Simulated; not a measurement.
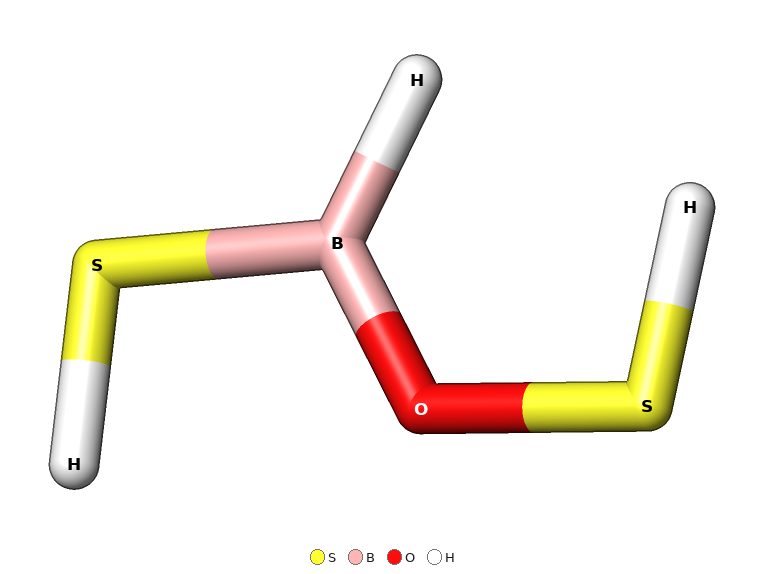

The geometry was computed by an optimisation with PBE-D4/def2-SVP. No frequency run is at hand to confirm it as a minimum. Level of theory: RKS PBE-D4/def2-SVP.

What is the dipole moment?

1.12 D.

Estimate the dispersion correction.

−14.2 kJ/mol.

Run time: the run behind this (7 atoms in its input) took 13 s on 2 threads of Arm Neoverse V2. The host was shared, and the program was a development build.
